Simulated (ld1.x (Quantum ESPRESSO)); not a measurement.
# Fluorine: generating and testing a PAW potential

Do these settings give a usable potential? It is generated, then checked for transferability, scattering, ghosts and hardness.

Program: ld1.x (Quantum ESPRESSO) 7.5. Reference atom: PBE, scalar-relativistic, spherical and spin-unpolarised. All values are calculated.

## (1) Settings

Typed settings, in words:

- element: fluorine (F, Z = 9)
- type: PAW
- frozen core: [He]
- valence charge: 7
- reference configuration: 2s2 2p5
- partial waves: 2s (bound): rcut 0.55, rcutus 0.65 bohr; 2s channel at -1.85 Ry: rcut 0.55, rcutus 0.65 bohr; 2p (bound): rcut 0.90, rcutus 1.10 bohr; 2p channel at 3.9 Ry: rcut 0.90, rcutus 1.10 bohr; 3d channel at -0.15 Ry: rcut 1.05, rcutus 1.15 bohr
- local potential: all-electron potential smoothed inside 0.60 bohr (lloc = -1)
- core correction: Bessel-smoothed model core, default radius (core density twice the valence density)
- augmentation charge: BESSEL, radius 0.60 bohr

An earlier all-electron run gives the scale for the radii.

All-electron outer shells of the reference configuration (PBE, scalar-relativistic, ld1.x):

```json
{"shell": "1s", "level (eV)": "-663.37", "outermost node (bohr)": "–", "outermost maximum (bohr)": "0.11"}
{"shell": "2s", "level (eV)": "-29.90", "outermost node (bohr)": "0.24", "outermost maximum (bohr)": "0.76"}
{"shell": "2p", "level (eV)": "-11.11", "outermost node (bohr)": "–", "outermost maximum (bohr)": "0.71"}
```

## (2) Generating the potential

F.in reads:

```
 &input
   title='F', zed=9., rel=1, dft='PBE', iswitch=3,
   config='[He] 2s2 2p5 3d-2',
   nld=3, rlderiv=1.25, eminld=-4.0, emaxld=5.0, deld=0.02
 /
 &inputp
   pseudotype=3, lpaw=.true., tm=.true., lloc=-1, rcloc=0.60,
   nlcc=.true., new_core_ps=.true.,
   which_augfun='BESSEL', rmatch_augfun=0.60,
   file_pseudopw='F.UPF', file_wfcaegen='ae.wfc', file_wfcncgen='nc.wfc', file_beta='beta', file_chi='chi', file_wfcusgen='us.wfc'
 /
5
2S  1  0   2.00   0.00  0.55  0.65  0.0
2S  1  0   0.00  -1.85  0.55  0.65  0.0
2P  2  1   5.00   0.00  0.90  1.10  0.0
2P  2  1   0.00   3.90  0.90  1.10  0.0
3D  3  2  -2.00  -0.15  1.05  1.15  0.0
 &test
   configts(1)='2s2 2p5'
 /
```

Launch:

```sh
ld1.x < F.in > F.out
```

What the program wrote to F.out (without the banner and most projector matrices):

```text
     Program LD1 v.7.5

     !!!!!!!!!!!!!!!!!!! WARNING !!!!!!!!!!!!!!!!!!!!!!!
     Message from routine ld1_readin:
     US requires at least two energies per channel 3D
     !!!!!!!!!!!!!!!!!!!!!!!!!!!!!!!!!!!!!!!!!!!!!!!!!!!
     --------------------------- All-electron run ----------------------------

     F
     scalar relativistic calculation

     atomic number is  9.00
     dft =PBE   lsd =0 sic =0 latt =0  beta=0.20 tr2=1.0E-14
     Exchange-correlation= PBE
                           (   1   4   3   4   0   0   0)
     mesh =1105 r(mesh) =  99.76081 a.u. xmin = -7.00 dx = 0.01250
     1 Ry =  13.60569312 eV, c = 137.03599908

     n l     nl                  e(Ry)          e(Ha)          e(eV)
     1 0     1S 1( 2.00)       -48.7570       -24.3785      -663.3734
     2 0     2S 1( 2.00)        -2.1976        -1.0988       -29.8996
     2 1     2P 1( 5.00)        -0.8167        -0.4083       -11.1117

     final scf error:  6.3E-15 reached in  26 iterations

     Etot =    -199.489330 Ry,     -99.744665 Ha,   -2714.190600 eV

     Ekin =     199.322998 Ry,      99.661499 Ha,    2711.927538 eV
     Encl =    -477.724055 Ry,    -238.862027 Ha,   -6499.766885 eV
     Eh   =      99.339620 Ry,      49.669810 Ha,    1351.584389 eV
     Exc  =     -20.427893 Ry,     -10.213946 Ha,    -277.935642 eV

     normalization and overlap integrals

     s(1S/1S) =  1.000000  <r> =   0.1763  <r2> =    0.0420  r(max) =   0.1139
     s(2S/2S) =  1.000000  <r> =   1.0034  <r2> =    1.2282  r(max) =   0.7617
     s(2P/2P) =  1.000000  <r> =   1.1050  <r2> =    1.6384  r(max) =   0.7066

     ------------------------ End of All-electron run ------------------------

     --------------------- Generating PAW atomic setup --------------------

      Generating local potential from pseudized AE potential:
      Matching radius rcloc =   0.6000

      Local pseudo, rcloc= 0.593 Estimated cut-off energy=    67.90 Ry

      Computing core charge for nlcc:

       r > 0.28 : true rho core
      Core charge pseudized with two Bessel functions
      Integrated core pseudo-charge :   1.45
      Wfc-us  2S rcutus= 0.656  Estimated cut-off energy=    99.70 Ry
      Wfc-us  2S rcutus= 0.656  Estimated cut-off energy=   100.19 Ry
      Wfc-us  2P rcutus= 1.108  Estimated cut-off energy=    63.16 Ry
      Wfc-us  2P rcutus= 1.108  Estimated cut-off energy=   111.08 Ry
      Wfc-us  3D rcutus= 1.136  Estimated cut-off energy=    78.33 Ry

     Required augmentation: BESSEL   radius:    0.600000
     Suggested rho cutoff for augmentation: 275.19 Ry

     Estimated PAW energy =  -59.076592 Ryd

     The PAW screened D coefficients
     2.45246     2.57719     0.00000     0.00000     0.00000
     2.57719     2.70821     0.00000     0.00000     0.00000
     0.00000     0.00000    -0.58145    -0.23577     0.00000
     0.00000     0.00000    -0.23577    -0.28619     0.00000
     0.00000     0.00000     0.00000     0.00000    -0.00469

     The PAW descreened D coefficients (US)
     2.09345     2.19492     0.00000     0.00000     0.00000
     2.19492     2.30124     0.00000     0.00000     0.00000
     0.00000     0.00000     2.67900     1.94011     0.00000
     0.00000     0.00000     1.94011     1.07974     0.00000
     0.00000     0.00000     0.00000     0.00000    -0.06796

     ------------------- End of pseudopotential generation -------------------

     [... the all-electron block is printed once more ...]


     Computing logarithmic derivative in   1.24800
     Computing logarithmic derivative in   1.24800
     Computing the partial wave expansion
     R is outside the sphere for l=    0 j= 0.00
     R is outside the sphere for l=    0 j= 0.00
     R is outside the sphere for l=    1 j= 0.00
     R is outside the sphere for l=    1 j= 0.00
     R is outside the sphere for l=    2 j= 0.00

     ---------------------- Testing the pseudopotential ----------------------

     F
     scalar relativistic calculation

     atomic number is  9.00   valence charge is  7.00
     dft = SLA  PW   PBX  PBC   lsd =0 sic =0 latt =0  beta=0.20 tr2=1.0E-14
     mesh =1105 r(mesh) =  99.76081 xmin = -7.00 dx = 0.01250

     n l     nl             e AE (Ry)        e PS (Ry)    De AE-PS (Ry)
     1 0     2S   1( 2.00)       -2.19758       -2.19765        0.00007
     2 1     2P   1( 5.00)       -0.81670       -0.81671        0.00001

     eps = 1.4E-15  iter =  4

     Etot =    -199.489330 Ry,     -99.744665 Ha,   -2714.190600 eV
     Etotps =   -59.076767 Ry,     -29.538383 Ha,    -803.780356 eV

     Ekin =      50.391514 Ry,      25.195757 Ha,     685.611469 eV
     Encl =    -131.495717 Ry,     -65.747859 Ha,   -1789.090378 eV
     Ehrt =      42.455326 Ry,      21.227663 Ha,     577.634137 eV
     Ecxc =     -20.427889 Ry,     -10.213944 Ha,    -277.935584 eV
     (Ecc =      -5.689541 Ry,      -2.844770 Ha,     -77.410143 eV)

     ---------------------- End of pseudopotential test ----------------------
```

It took 1.3 s on 1 thread of Neoverse-V1, shared host. (Generation and the later configuration tests together.)

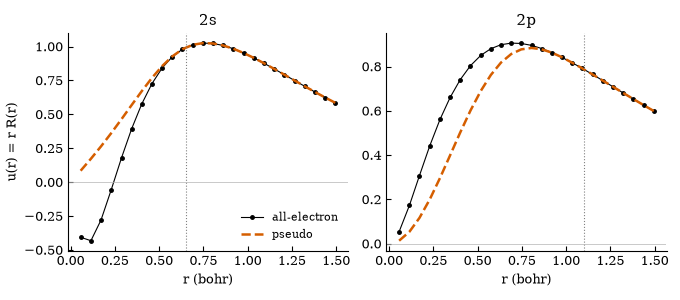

Bound waves of the atom and their pseudo partners (2s, 2p), with the matching radii dotted. The curves join 26 sampled radii.

## (3) Transferability test

F.test.in reads:

```
 &input
   title='F', zed=9., rel=1, dft='PBE', iswitch=2,
   config='[He] 2s2 2p5 3d-2'
 /
 &test
   file_pseudo='F.UPF', nconf=8,
   configts(1)='2s2 2p5',
   configts(2)='2s2 2p4',
   configts(3)='2s2 2p3',
   configts(4)='2s2 2p2',
   configts(5)='2s2 2p4.5',
   configts(6)='2s1 2p6',
   configts(7)='2s1 2p5',
   configts(8)='2s2 2p5.3'
 /
```

Launch:

```sh
ld1.x < F.test.in > F.test.out
```

F.test.out, the pseudopotential blocks:

```text
     ---------------------- Testing the pseudopotential ----------------------

     F
     scalar relativistic calculation

     atomic number is  9.00   valence charge is  7.00
     dft =SLA  PW   PBX  PBC   lsd =0 sic =0 latt =0  beta=0.20 tr2=1.0E-14
     mesh =1105 r(mesh) =  99.76081 xmin = -7.00 dx = 0.01250

     n l     nl             e AE (Ry)        e PS (Ry)    De AE-PS (Ry)
     1 0     2S   1( 2.00)       -2.19758       -2.19765        0.00007
     2 1     2P   1( 5.00)       -0.81670       -0.81671        0.00001

     eps = 1.4E-15  iter =  4

     Etot =    -199.489330 Ry,     -99.744665 Ha,   -2714.190600 eV
     Etotps =   -59.076767 Ry,     -29.538383 Ha,    -803.780356 eV

     Ekin =      50.391514 Ry,      25.195757 Ha,     685.611469 eV
     Encl =    -131.495717 Ry,     -65.747859 Ha,   -1789.090378 eV
     Ehrt =      42.455326 Ry,      21.227663 Ha,     577.634137 eV
     Ecxc =     -20.427889 Ry,     -10.213944 Ha,    -277.935584 eV
     (Ecc =      -5.689541 Ry,      -2.844770 Ha,     -77.410143 eV)

     ---------------------- End of pseudopotential test ----------------------

     ---------------------- Testing the pseudopotential ----------------------

     F
     [...]
     n l     nl             e AE (Ry)        e PS (Ry)    De AE-PS (Ry)
     1 0     2S   1( 2.00)       -3.48292       -3.48268       -0.00024
     2 1     2P   1( 4.00)       -2.08065       -2.08035       -0.00030

     eps = 5.0E-15  iter = 11

     Etot =    -198.064175 Ry,     -99.032088 Ha,   -2694.800384 eV
     Etotps =   -57.651642 Ry,     -28.825821 Ha,    -784.390553 eV
     dEtot_ae =       1.425155 Ry
     dEtot_ps =       1.425124 Ry,   Delta E=       0.000030 Ry

     [...]
     ---------------------- End of pseudopotential test ----------------------

     ---------------------- Testing the pseudopotential ----------------------

     F
     [...]
     n l     nl             e AE (Ry)        e PS (Ry)    De AE-PS (Ry)
     1 0     2S   1( 2.00)       -4.99731       -4.99666       -0.00065
     2 1     2P   1( 3.00)       -3.60167       -3.60065       -0.00102

     eps = 9.4E-16  iter = 10

     Etot =    -195.242940 Ry,     -97.621470 Ha,   -2656.415526 eV
     Etotps =   -54.830909 Ry,     -27.415455 Ha,    -746.012523 eV
     dEtot_ae =       4.246390 Ry
     dEtot_ps =       4.245857 Ry,   Delta E=       0.000532 Ry

     [...]
     ---------------------- End of pseudopotential test ----------------------

     ---------------------- Testing the pseudopotential ----------------------

     F
     [...]
     n l     nl             e AE (Ry)        e PS (Ry)    De AE-PS (Ry)
     1 0     2S   1( 2.00)       -6.70364       -6.70274       -0.00090
     2 1     2P   1( 2.00)       -5.34782       -5.34563       -0.00219

     eps = 1.3E-15  iter =  9

     Etot =    -190.786158 Ry,     -95.393079 Ha,   -2595.777923 eV
     Etotps =   -50.375534 Ry,     -25.187767 Ha,    -685.394051 eV
     dEtot_ae =       8.703171 Ry
     dEtot_ps =       8.701233 Ry,   Delta E=       0.001938 Ry

     [...]
     ---------------------- End of pseudopotential test ----------------------

     ---------------------- Testing the pseudopotential ----------------------

     F
     [...]
     n l     nl             e AE (Ry)        e PS (Ry)    De AE-PS (Ry)
     1 0     2S   1( 2.00)       -2.80814       -2.80807       -0.00006
     2 1     2P   1( 4.50)       -1.41356       -1.41346       -0.00010

     eps = 3.7E-15  iter = 12

     Etot =    -198.934914 Ry,     -99.467457 Ha,   -2706.647396 eV
     Etotps =   -58.522333 Ry,     -29.261167 Ha,    -796.236909 eV
     dEtot_ae =       0.554415 Ry
     dEtot_ps =       0.554433 Ry,   Delta E=      -0.000018 Ry

     [...]
     ---------------------- End of pseudopotential test ----------------------

     ---------------------- Testing the pseudopotential ----------------------

     F
     [...]
     n l     nl             e AE (Ry)        e PS (Ry)    De AE-PS (Ry)
     1 0     2S   1( 1.00)       -2.23280       -2.23266       -0.00015
     2 1     2P   1( 6.00)       -0.84819       -0.84813       -0.00006

     eps = 2.7E-15  iter = 10

     Etot =    -198.106554 Ry,     -99.053277 Ha,   -2695.376983 eV
     Etotps =   -57.693996 Ry,     -28.846998 Ha,    -784.966810 eV
     dEtot_ae =       1.382775 Ry
     dEtot_ps =       1.382770 Ry,   Delta E=       0.000005 Ry

     [...]
     ---------------------- End of pseudopotential test ----------------------

     ---------------------- Testing the pseudopotential ----------------------

     F
     [...]
     n l     nl             e AE (Ry)        e PS (Ry)    De AE-PS (Ry)
     1 0     2S   1( 1.00)       -3.49542       -3.49523       -0.00019
     2 1     2P   1( 5.00)       -2.08974       -2.08960       -0.00014

     eps = 1.9E-15  iter =  8

     Etot =    -196.660171 Ry,     -98.330085 Ha,   -2675.697932 eV
     Etotps =   -56.247631 Ry,     -28.123816 Ha,    -765.288007 eV
     dEtot_ae =       2.829159 Ry
     dEtot_ps =       2.829135 Ry,   Delta E=       0.000023 Ry

     [...]
     ---------------------- End of pseudopotential test ----------------------

     ---------------------- Testing the pseudopotential ----------------------

     F
     [...]
     n l     nl             e AE (Ry)        e PS (Ry)    De AE-PS (Ry)
     1 0     2S   1( 2.00)       -1.86725       -1.86737        0.00012
     2 1     2P   1( 5.30)       -0.49676       -0.49680        0.00003

     eps = 5.9E-15  iter = 14

     Etot =    -199.685554 Ry,     -99.842777 Ha,   -2716.860368 eV
     Etotps =   -59.273016 Ry,     -29.636508 Ha,    -806.450465 eV
     dEtot_ae =      -0.196224 Ry
     dEtot_ps =      -0.196249 Ry,   Delta E=       0.000025 Ry

     [...]
     ---------------------- End of pseudopotential test ----------------------
```

Excitation and ionisation energies from 2s2 2p5, with the error of the potential.

| valence configuration | charge | ΔE all-electron (eV) | error AE − PS (meV) |
| --- | --- | --- | --- |
| 2s2 2p4 | +1 | 19.390 | +0.4 |
| 2s2 2p3 | +2 | 57.775 | +7.2 |
| 2s2 2p2 | +3 | 118.413 | +26 |
| 2s2 2p4.5 | +0.5 | 7.543 | -0.2 |
| 2s1 2p6 | 0 | 18.814 | +0.1 |
| 2s1 2p5 | +1 | 38.493 | +0.3 |
| 2s2 2p5.3 | -0.3 | -2.670 | +0.3 |

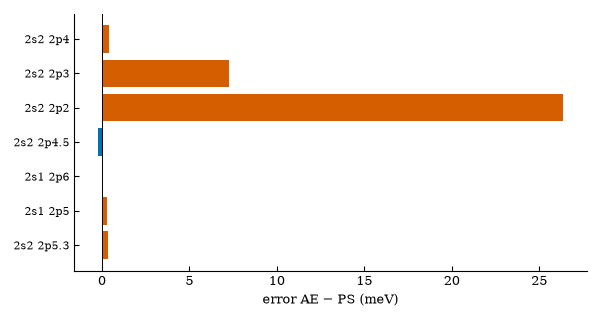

Error of the potential in each test configuration.

## (4) Logarithmic derivatives

Taken from the files of the generation run. The phase is arctan(r·u′/u) with u = r·R, unwrapped, with energies in Ry. A pole is an energy at which the radial function vanishes at the test radius. The pseudo phase is shifted by a multiple of π to meet the all-electron one at the reference energy. Levels narrower than the energy grid can be missing from the poles. Left out: d, where the overlap operator is not positive , so their phases aren't trusted. The last column is the largest difference on the grid between −1 and +1 Ry.

```tsv
channel	radius (bohr)	reference (Ry)	poles AE	poles PS	window around the reference with phases within 0.05 rad (Ry)	largest difference near zero (rad)
s	1.25	-2.20	0.86	0.84	the whole range	0.001
p	1.25	-0.82	1.70	1.70	the whole range	0.000
```

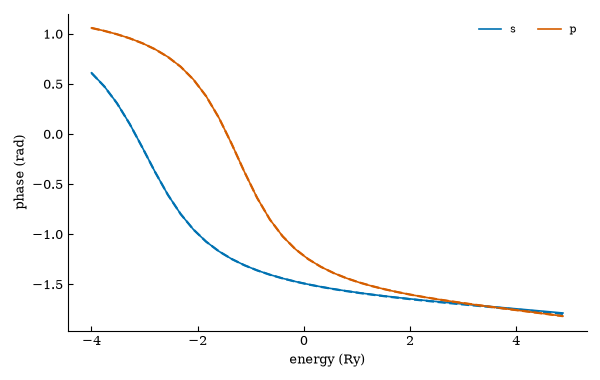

Phases by channel: all-electron solid, pseudo dashed.

## (5) Plane-wave convergence, by spherical Bessel functions

This step uses the generator's waves and projectors in a separate script. Basis: spherical Bessel functions vanishing at 20 bohr, q² up to the cutoff; potential fixed at the reference.

No cutoffs are read. The overlap operator is not positive in d (lowest eigenvalue -8.001), so the test is not defined there. The ghost test is not conclusive.

## (6) Summary of results

```
                                                quantity                 value
                                                 cutoffs        not determined
                                            bound ghosts        not determined
                            largest test error (AE − PS)  +26 meV, for 2s2 2p2
largest phase difference near zero energy, channels read             0.001 rad
         lowest eigenvalue of the overlap (Bessel basis)            -8.001 (d)
```

In words: The overlap operator is not positive definite in d, so a plane-wave run would break down once the basis is large enough. By total energies transferability is fair: the largest error is 26 meV on 118.4 eV, for 2s2 2p2. That test lies far up in energy; among those under 40 eV, nearer to bonding, the largest error is 0.4 meV. No cutoffs are read. Ghosts could not be judged. Near zero energy the phases of the channels with partial waves that could be evaluated agree within 0.001 rad. All of this concerns the isolated atom, not yet a solid.
